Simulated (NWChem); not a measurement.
**Energy and gradient calculation of PH$_{2}$O$_{2}$ (charge −1)**

System: PH$_{2}$O$_{2}$, charge −1.
Method: HF/STO-3G, RHF (NWChem 7.3.0).

The geometry comes from this level: GFN2-xTB.

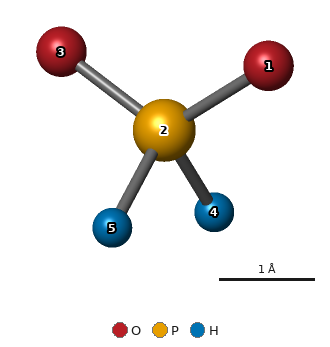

The structure (ball-and-stick view, seen at a tilt; atoms are numbered from 1 in the order of the input).

Input:
```
start job
memory total 2200 mb
charge -1
geometry noautosym nocenter noautoz
O     -0.569750     0.418060     1.344900
P      0.023990    -0.029410     0.067110
O      1.087130    -1.056140     0.105400
H     -0.993470    -0.417790    -0.831230
H      0.452100     1.085290    -0.686190
end
basis spherical bse
O library STO-3G
P library STO-3G
H library STO-3G
end
scf
thresh 1e-08
maxiter 80
end
task scf gradient
```

Machine: 1 thread of Intel Xeon @ 2.50GHz (Skylake/Cascade Lake), 16 GiB of memory available, shared host.

Run as:
```bash
nwchem job.nw > job.out
```

The program's output:
```
Northwest Computational Chemistry Package (NWChem) 7.3.0
             --------------------------------------------------------

           Job information
           ---------------

    nwchem branch   = 7.3.0
    use scalapack   = T
    input           = job.nw
    prefix          = job.
    data base       = ./job.db
    status          = startup
    nproc           =        1

           Memory information
           ------------------

    heap     =     72089596 doubles =      550.0 Mbytes
    stack    =     72089601 doubles =      550.0 Mbytes
    global   =    144179200 doubles =     1100.0 Mbytes (distinct from heap & stack)
    total    =    288358397 doubles =     2200.0 Mbytes
    verify   = yes
    hardfail = no

           Directory information
           ---------------------

  0 permanent = .
  0 scratch   = .

                                NWChem Input Module
                                -------------------

 Scaling coordinates for geometry "geometry" by  1.889725989
 (inverse scale =  0.529177249)

                             Geometry "geometry" -> ""
                             -------------------------

 Output coordinates in angstroms (scale by  1.889725989 to convert to a.u.)

  No.       Tag          Charge          X              Y              Z
 ---- ---------------- ---------- -------------- -------------- --------------
    1 O                    8.0000    -0.56975000     0.41806000     1.34490000
    2 P                   15.0000     0.02399000    -0.02941000     0.06711000
    3 O                    8.0000     1.08713000    -1.05614000     0.10540000
    4 H                    1.0000    -0.99347000    -0.41779000    -0.83123000
    5 H                    1.0000     0.45210000     1.08529000    -0.68619000

      Atomic Mass
      -----------

      O                 15.994910
      P                 30.973760
      H                  1.007825

 Effective nuclear repulsion energy (a.u.)     117.8792865347

            Nuclear Dipole moment (a.u.)
            ----------------------------
        X                 Y               Z
 ---------------- ---------------- ----------------
     7.4786283943    -9.2186313928    20.9601414667

            XYZ format geometry
            -------------------
     5
 geometry
 O                    -0.56975000     0.41806000     1.34490000
 P                     0.02399000    -0.02941000     0.06711000
 O                     1.08713000    -1.05614000     0.10540000
 H                    -0.99347000    -0.41779000    -0.83123000
 H                     0.45210000     1.08529000    -0.68619000

 ==============================================================================
                                internuclear distances
 ------------------------------------------------------------------------------
       center one      |      center two      | atomic units |  angstroms
 ------------------------------------------------------------------------------
    2 P                |   1 O                |     2.79367  |     1.47834
    3 O                |   2 P                |     2.79392  |     1.47848
    4 H                |   2 P                |     2.66785  |     1.41176
    5 H                |   2 P                |     2.66799  |     1.41184
 ------------------------------------------------------------------------------
                         number of included internuclear distances:          4
 ==============================================================================

 ==============================================================================
                                 internuclear angles
 ------------------------------------------------------------------------------
        center 1       |       center 2       |       center 3       |  degrees
 ------------------------------------------------------------------------------
    1 O                |   2 P                |   3 O                |   118.46
    1 O                |   2 P                |   4 H                |   110.11
    1 O                |   2 P                |   5 H                |   110.12
    3 O                |   2 P                |   4 H                |   110.10
    3 O                |   2 P                |   5 H                |   110.12
    4 H                |   2 P                |   5 H                |    95.52
 ------------------------------------------------------------------------------
                            number of included internuclear angles:          6
 ==============================================================================

                      Basis "ao basis" -> "" (spherical)
                      -----
  [basis functions not shown]

 Summary of "ao basis" -> "" (spherical)
 ------------------------------------------------------------------------------
       Tag                 Description            Shells   Functions and Types
 ---------------- ------------------------------  ------  ---------------------
 O                           STO-3G                  3        5   2s1p
 P                           STO-3G                  5        9   3s2p
 H                           STO-3G                  1        1   1s

                                 NWChem SCF Module
                                 -----------------

  ao basis        = "ao basis"
  functions       =    21
  atoms           =     5
  closed shells   =    17
  open shells     =     0
  charge          =  -1.00
  wavefunction    = RHF
  input vectors   = atomic
  output vectors  = ./job.movecs
  use symmetry    = F
  symmetry adapt  = F

 Summary of "ao basis" -> "ao basis" (spherical)
 ------------------------------------------------------------------------------
       Tag                 Description            Shells   Functions and Types
 ---------------- ------------------------------  ------  ---------------------
 O                           STO-3G                  3        5   2s1p
 P                           STO-3G                  5        9   3s2p
 H                           STO-3G                  1        1   1s

 Forming initial guess at       0.0s

      Superposition of Atomic Density Guess
      -------------------------------------

 Sum of atomic energies:        -485.28255608

 Renormalizing density from      33.00 to     34

      Non-variational initial energy
      ------------------------------

 Total energy =    -494.063830
 1-e energy   =    -940.443663
 2-e energy   =     328.500546
 HOMO         =       0.193152
 LUMO         =       0.878608

 Starting SCF solution at       0.1s

 ----------------------------------------------
         Quadratically convergent ROHF

 Convergence threshold     :          1.000E-08
 Maximum no. of iterations :           80
 Final Fock-matrix accuracy:          1.000E-10
 ----------------------------------------------

              iter       energy          gnorm     gmax       time
             ----- ------------------- --------- --------- --------
                 1     -485.1595006984  1.66D+00  8.32D-01      0.2
                 2     -485.3835018643  5.04D-01  2.32D-01      0.3
                 3     -485.3931539079  1.03D-01  4.77D-02      0.4
                 4     -485.3942767675  6.56D-03  3.20D-03      0.5
                 5     -485.3942837140  1.88D-05  1.14D-05      0.7
                 6     -485.3942837141  5.49D-10  2.90D-10      1.0

       Final RHF  results
       ------------------

         Total SCF energy =   -485.394283714070
      One-electron energy =   -921.025546302531
      Two-electron energy =    317.751976053809
 Nuclear repulsion energy =    117.879286534652

        Time for solution =      0.9s

             Final eigenvalues
             -----------------

              1
    1  -78.8338
    2  -19.6619
    3  -19.6618
    4   -7.1280
    5   -4.9569
    6   -4.9551
    7   -4.9544
    8   -0.9278
    9   -0.8378
   10   -0.4658
   11   -0.2917
   12   -0.1651
   13   -0.0912
   14    0.0297
   15    0.0402
   16    0.0427
   17    0.0579
   18    0.7870
   19    0.7938
   20    0.9596
   21    1.0105

                       ROHF Final Molecular Orbital Analysis
                       -------------------------------------

 Vector    8  Occ=2.000000D+00  E=-9.277916D-01
              MO Center=  1.9D-01, -2.4D-01,  5.5D-01, r^2= 1.5D+00
   Bfn.  Coefficient  Atom+Function         Bfn.  Coefficient  Atom+Function
  ----- ------------  ---------------      ----- ------------  ---------------
     2      0.511995  1 O  s                 16      0.511451  3 O  s
    11      0.399343  2 P  s                  7     -0.185466  2 P  s

 Vector    9  Occ=2.000000D+00  E=-8.377913D-01
              MO Center=  2.1D-01, -2.6D-01,  5.9D-01, r^2= 1.8D+00
   Bfn.  Coefficient  Atom+Function         Bfn.  Coefficient  Atom+Function
  ----- ------------  ---------------      ----- ------------  ---------------
     2      0.622126  1 O  s                 16     -0.622610  3 O  s
     1     -0.170467  1 O  s                 15      0.170602  3 O  s

 Vector   10  Occ=2.000000D+00  E=-4.658389D-01
              MO Center= -1.1D-01,  1.3D-01, -3.0D-01, r^2= 1.8D+00
   Bfn.  Coefficient  Atom+Function         Bfn.  Coefficient  Atom+Function
  ----- ------------  ---------------      ----- ------------  ---------------
    11      0.507891  2 P  s                  2     -0.346128  1 O  s
    16     -0.346118  3 O  s                 20      0.302771  4 H  s
    21      0.302809  5 H  s                 14     -0.262312  2 P  pz
     7     -0.187161  2 P  s

 Vector   11  Occ=2.000000D+00  E=-2.916770D-01
              MO Center= -7.3D-02,  9.0D-02, -2.0D-01, r^2= 1.8D+00
   Bfn.  Coefficient  Atom+Function         Bfn.  Coefficient  Atom+Function
  ----- ------------  ---------------      ----- ------------  ---------------
    20     -0.396498  4 H  s                 21      0.396441  5 H  s
    13      0.389728  2 P  py                12      0.374920  2 P  px

 Vector   12  Occ=2.000000D+00  E=-1.651298D-01
              MO Center=  2.0D-01, -2.5D-01,  5.7D-01, r^2= 2.2D+00
   Bfn.  Coefficient  Atom+Function         Bfn.  Coefficient  Atom+Function
  ----- ------------  ---------------      ----- ------------  ---------------
     2      0.409524  1 O  s                 16      0.409531  3 O  s
    14     -0.395775  2 P  pz                11     -0.379566  2 P  s
     3     -0.296260  1 O  px                 4      0.271174  1 O  py
    19     -0.267213  3 O  pz                17      0.251638  3 O  px
    18     -0.216312  3 O  py                13      0.174117  2 P  py

 Vector   13  Occ=2.000000D+00  E=-9.123527D-02
              MO Center=  2.2D-01, -2.8D-01,  6.3D-01, r^2= 2.1D+00
   Bfn.  Coefficient  Atom+Function         Bfn.  Coefficient  Atom+Function
  ----- ------------  ---------------      ----- ------------  ---------------
     5      0.472586  1 O  pz                 2      0.383590  1 O  s
    16     -0.383500  3 O  s                 12      0.365183  2 P  px
    13     -0.324855  2 P  py                18      0.282621  3 O  py
    14     -0.273179  2 P  pz                19     -0.272704  3 O  pz
    17     -0.266309  3 O  px

 Vector   14  Occ=2.000000D+00  E= 2.967471D-02
              MO Center=  9.9D-02, -1.2D-01,  2.8D-01, r^2= 2.6D+00
   Bfn.  Coefficient  Atom+Function         Bfn.  Coefficient  Atom+Function
  ----- ------------  ---------------      ----- ------------  ---------------
    20      0.444980  4 H  s                 21     -0.445253  5 H  s
     4      0.423698  1 O  py                18      0.422315  3 O  py
     3      0.407273  1 O  px                17      0.406349  3 O  px

 Vector   15  Occ=2.000000D+00  E= 4.023171D-02
              MO Center=  2.0D-01, -2.5D-01,  5.6D-01, r^2= 2.4D+00
   Bfn.  Coefficient  Atom+Function         Bfn.  Coefficient  Atom+Function
  ----- ------------  ---------------      ----- ------------  ---------------
    19      0.598831  3 O  pz                 5      0.519696  1 O  pz
    20      0.303829  4 H  s                 21      0.303437  5 H  s
     4     -0.293390  1 O  py                 3      0.252269  1 O  px
    18     -0.198455  3 O  py                11     -0.196298  2 P  s

 Vector   16  Occ=2.000000D+00  E= 4.272679D-02
              MO Center=  2.6D-01, -3.2D-01,  7.2D-01, r^2= 2.0D+00
   Bfn.  Coefficient  Atom+Function         Bfn.  Coefficient  Atom+Function
  ----- ------------  ---------------      ----- ------------  ---------------
     4      0.508310  1 O  py                18     -0.509516  3 O  py
     3      0.489213  1 O  px                17     -0.490126  3 O  px

 Vector   17  Occ=2.000000D+00  E= 5.790180D-02
              MO Center=  2.5D-01, -3.1D-01,  7.0D-01, r^2= 2.1D+00
   Bfn.  Coefficient  Atom+Function         Bfn.  Coefficient  Atom+Function
  ----- ------------  ---------------      ----- ------------  ---------------
    19      0.631004  3 O  pz                 3     -0.502434  1 O  px
     4      0.489390  1 O  py                17     -0.254108  3 O  px
    18      0.183735  3 O  py

 Vector   18  Occ=0.000000D+00  E= 7.870377D-01
              MO Center= -1.3D-03,  1.9D-02, -2.4D-02, r^2= 1.8D+00
   Bfn.  Coefficient  Atom+Function         Bfn.  Coefficient  Atom+Function
  ----- ------------  ---------------      ----- ------------  ---------------
    13      0.786591  2 P  py                12      0.752291  2 P  px
    21     -0.632118  5 H  s                 20      0.617065  4 H  s
    18     -0.270547  3 O  py                 4     -0.269048  1 O  py
     3     -0.258464  1 O  px                17     -0.256667  3 O  px
     9     -0.212803  2 P  py                 8     -0.203505  2 P  px

 Vector   19  Occ=0.000000D+00  E= 7.938001D-01
              MO Center= -1.7D-01,  1.9D-01, -4.5D-01, r^2= 1.7D+00
   Bfn.  Coefficient  Atom+Function         Bfn.  Coefficient  Atom+Function
  ----- ------------  ---------------      ----- ------------  ---------------
    11      1.032647  2 P  s                 20     -0.791237  4 H  s
    21     -0.779097  5 H  s                 14     -0.646678  2 P  pz
     5      0.297159  1 O  pz                13      0.276400  2 P  py
    12     -0.237821  2 P  px                19      0.199951  3 O  pz
    10      0.175882  2 P  pz                 7     -0.171480  2 P  s

 Vector   20  Occ=0.000000D+00  E= 9.596344D-01
              MO Center=  2.1D-01, -2.6D-01,  5.9D-01, r^2= 1.3D+00
   Bfn.  Coefficient  Atom+Function         Bfn.  Coefficient  Atom+Function
  ----- ------------  ---------------      ----- ------------  ---------------
    14      0.789068  2 P  pz                11      0.746224  2 P  s
    17      0.467610  3 O  px                 2     -0.450713  1 O  s
    16     -0.451035  3 O  s                  5      0.430400  1 O  pz
    18     -0.429486  3 O  py                 3     -0.388302  1 O  px
    13     -0.348035  2 P  py                 4      0.332113  1 O  py

 Vector   21  Occ=0.000000D+00  E= 1.010475D+00
              MO Center=  7.6D-02, -9.3D-02,  2.1D-01, r^2= 1.6D+00
   Bfn.  Coefficient  Atom+Function         Bfn.  Coefficient  Atom+Function
  ----- ------------  ---------------      ----- ------------  ---------------
    12      0.782067  2 P  px                13     -0.695977  2 P  py
     5     -0.624781  1 O  pz                14     -0.585663  2 P  pz
     2      0.475610  1 O  s                 16     -0.475027  3 O  s
    18     -0.433301  3 O  py                17      0.430061  3 O  px
    19      0.201052  3 O  pz                 8     -0.188000  2 P  px

 center of mass
 --------------
 x =   0.24640890 y =  -0.30373960 z =   0.69060367

 moments of inertia (a.u.)
 ------------------
         150.300548156187          71.141813848582          46.246764932322
          71.141813848582         164.091043072263         -37.738302085267
          46.246764932322         -37.738302085267         159.116936285564

  Mulliken analysis of the total density
  --------------------------------------

    Atom       Charge   Shell Charges
 -----------   ------   -------------------------------------------------------
    1 O    8     8.76   2.00  1.92  4.84
    2 P   15    13.95   2.00  1.99  5.93  1.29  2.75
    3 O    8     8.76   2.00  1.92  4.83
    4 H    1     1.27   1.27
    5 H    1     1.27   1.27

       Multipole analysis of the density wrt the origin
       ------------------------------------------------

     L   x y z        total         open         nuclear
     -   - - -        -----         ----         -------
     0   0 0 0     -1.000000      0.000000     33.000000

     1   1 0 0     -0.462278      0.000000      7.478628
     1   0 1 0      0.570540      0.000000     -9.218631
     1   0 0 1     -1.296153      0.000000     20.960141

     2   2 0 0    -20.826616      0.000000     47.322828
     2   1 1 0      3.358820      0.000000    -36.409397
     2   1 0 1      1.531480      0.000000    -16.689944
     2   0 2 0    -20.313248      0.000000     41.735114
     2   0 1 1     -1.038168      0.000000     11.357459
     2   0 0 2    -21.678774      0.000000     56.380955

                              NWChem Gradients Module
                              -----------------------

  wavefunction    =   RHF

                         RHF ENERGY GRADIENTS

    atom               coordinates                        gradient
                 x          y          z           x          y          z
   1 O      -1.076671   0.790019   2.541492    0.055937  -0.044095  -0.100699
   2 P       0.045335  -0.055577   0.126820    0.024418  -0.030114   0.068772
   3 O       2.054378  -1.995815   0.199177   -0.088973   0.084810   0.007803
   4 H      -1.877386  -0.789509  -1.570797    0.008679  -0.000784   0.012518
   5 H       0.854345   2.050901  -1.296711   -0.000061  -0.009817   0.011606

                 ----------------------------------------
                 |  Time  |  1-e(secs)   |  2-e(secs)   |
                 ----------------------------------------
                 |  CPU   |       0.00   |       0.14   |
                 ----------------------------------------
                 |  WALL  |       0.00   |       0.14   |
                 ----------------------------------------

 Task  times  cpu:        1.1s     wall:        1.1s
 Total times  cpu:        1.2s     wall:        1.2s
```

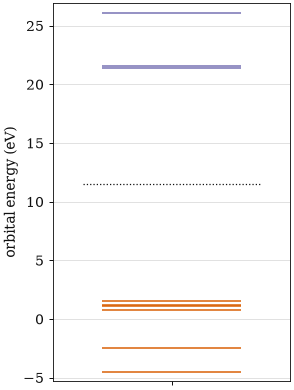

Orbital energies near the frontier; the dotted line parts filled from empty levels, and levels within 0.02 eV of each other stand side by side. Highest filled 1.58 eV, lowest empty 21.42 eV, 19.84 eV apart.

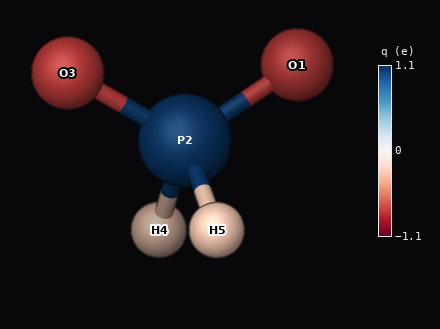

Mulliken charges, as the colour of each atom (ball-and-stick view, seen at a tilt; atoms are numbered from 1 in the order of the input). By element: O −0.76, P +1.05 and H −0.27 e.

Results in brief:

```csv
quantity,value
outcome,converged
total energy,−485.394284 hartree
basis functions,21
largest force,6.343 eV/Å
HOMO,1.58 eV
LUMO,21.42 eV
wall time,1.8 s
peak memory,0.1 GiB
```
